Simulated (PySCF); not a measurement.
# C2AuN2 (Au(CN)2-): the cost of one run

Method: B3LYP, Au def2-SVP with ECP60, C def2-SVP, N def2-SVP; scalar-relativistic core potentials, no spin–orbit coupling; program: PySCF 2.14.0.

3 further runs of the same task are left out: 2 for a known fault of the program, 1 that didn't finish.

### 1 The starting structure

5 atoms, charge -1, spin multiplicity 1.

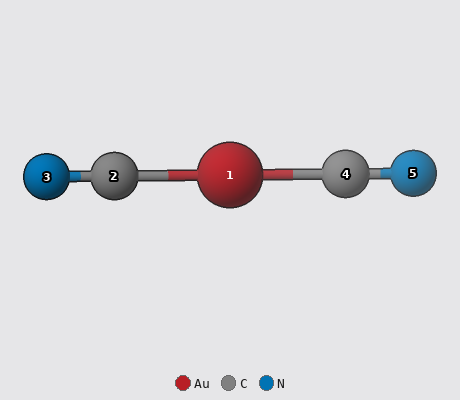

The starting geometry (gold red, carbon grey, nitrogen blue); atoms are numbered from 1 in the order of the file.

Geometry (Å):

```xyz
5
charge -1, multiplicity 1
Au    0.0000    0.0000    0.0000
C     0.0000    0.0000    1.9950
N     0.0000    0.0000    3.1650
C     0.0000    0.0000   -1.9950
N     0.0000    0.0000   -3.1650
```

Formal oxidation states: Au +1.

### 2 SCF at the start, singlet

run.py (the lines that set the calculation) reads:

```python
mol = gto.M(atom='''
Au     0.00000     0.00000     0.00000
C      0.00000     0.00000     1.99500
N      0.00000     0.00000     3.16500
C      0.00000     0.00000    -1.99500
N      0.00000     0.00000    -3.16500''',
    basis={'Au': 'def2-SVP', 'C': 'def2-SVP', 'N': 'def2-SVP'},
    ecp={'Au': 'def2-SVP'},
    charge=-1, spin=0)
mf = dft.RKS(mol, xc='B3LYP')
mf.grids.atom_grid = (50, 194)
mf = mf.density_fit()  # fitting sets: Au def2-universal-JKFIT, C def2-universal-JKFIT, N def2-universal-JKFIT
mf.conv_tol = 1e-08; mf.max_cycle = 55
mf.kernel(dm0)  # dm0: free metal ions and neutral atoms
```

Launch:

```sh
OMP_NUM_THREADS=2 python run.py
```

**Question.** How long does this run take on 2 threads of Intel Xeon Platinum 8375C at 2.90GHz (Ice Lake), shared host, and how much memory does it need?

About 2.5 s, with a peak of 0.36 GiB.
